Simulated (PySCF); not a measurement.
**wB97X-V/STO-6G run of N2 (nitrogen)**

Aim: the vertical singlet–triplet gap of N2 (nitrogen) at wB97X-V/STO-6G, from 2 runs. Input form: a Python script.

The results are computed with PySCF 2.14.0.

17 further runs of the same task are left out: 6 that didn't finish, 11 set aside as unsound or not needed.

### Step 1. The structure to begin with

N2: 2 atoms, total charge 0, spin state singlet. SMILES: `N#N`. The coordinates come from a PBE0-D4/def2-TZVP relaxation.

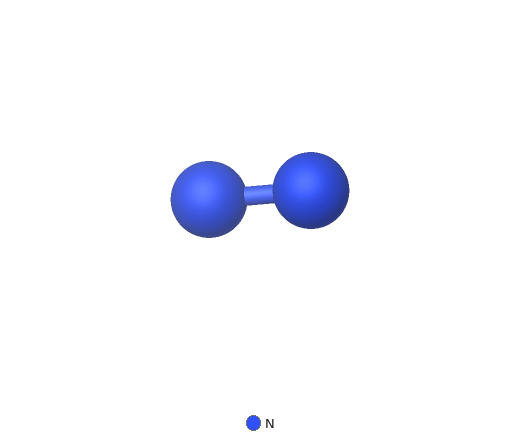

The structure, seen from a chosen angle (nitrogen blue).

### Step 2. A single-point energy at wB97X-V/STO-6G

Input file job.py:

```python
from pyscf import gto, dft

mol = gto.M(
    atom='''
N      0.879668    -0.284026     0.453156
N     -0.879668     0.284026    -0.453156
''',
    verbose=3,
    spin=0,
    unit='bohr',
    basis='sto-6g',
    max_memory=1860,
)

mf = dft.RKS(mol, xc='wb97x-v')
mf.grids.level = 5
mf.conv_tol = 1e-10
mf.nlcgrids.level = 1
mf.kernel()
if not mf.converged:
    mf = mf.newton().run(mf.mo_coeff, mf.mo_occ)

e_tot = mf.e_tot
print('E = %.10f Eh' % e_tot)
```

Run with:

```bash
OMP_NUM_THREADS=1 python job.py
```

Log:

```text
converged SCF energy = -109.080093959499
E = -109.0800939595 Eh
```

Wall time 5.4 s (1 thread of Intel Xeon 6975P-C (Granite Rapids), shared host); peak memory 0.14 GiB.

### Step 3. The triplet

Input file calc.py:

```python
from pyscf import gto, dft

mol = gto.M(
    atom='''
N      0.879668    -0.284026     0.453156
N     -0.879668     0.284026    -0.453156
''',
    unit='bohr',
    spin=2,
    max_memory=1860,
    basis='sto-6g',
    verbose=3,
    charge=0,
)

mf = dft.UKS(mol)
mf.xc = 'wb97x-v'
mf.conv_tol = 1e-10
mf.nlcgrids.level = 1
mf.grids.level = 5
mf.kernel()
if not mf.converged:
    mf = mf.newton().run(mf.mo_coeff, mf.mo_occ)

e_final = mf.e_tot
print('E = %.10f Eh' % e_final)
```

Run with:

```bash
OMP_NUM_THREADS=1 python calc.py
```

Log:

```text
WARN: HOMO 0.0809755596006157 >= LUMO -0.334789012118282

converged SCF energy = -108.794892210374  <S^2> = 2.0012056  2S+1 = 3.0008036
E = -108.7948922104 Eh
```

Wall time 6.3 s (1 thread of Intel Xeon 6975P-C (Granite Rapids), shared host); peak memory 0.15 GiB.

### Step 4. Results

Level: wB97X-V/STO-6G.

| quantity | value |
| --- | --- |
| singlet: total energy | -109.08009 Eh |
| singlet: dipole moment | 0.00 D |
| singlet: HOMO energy | -12.51 eV |
| singlet: LUMO energy | 4.39 eV |
| singlet: HOMO–LUMO gap | 16.90 eV |
| triplet: total energy | -108.79489 Eh |
| triplet: dipole moment | 0.00 D |
| triplet: HOMO energy (highest over α and β) | -4.59 eV |
| triplet: LUMO energy (lowest over α and β) | -3.17 eV |
| triplet: ⟨S²⟩ | 2.001 |
| vertical energy of the triplet above the singlet | 7.761 eV |

**Reading.** At this shape the triplet lies 7.76 eV (749 kJ/mol) above the singlet. In a minimal basis such a difference can be off by several eV, whatever the method.
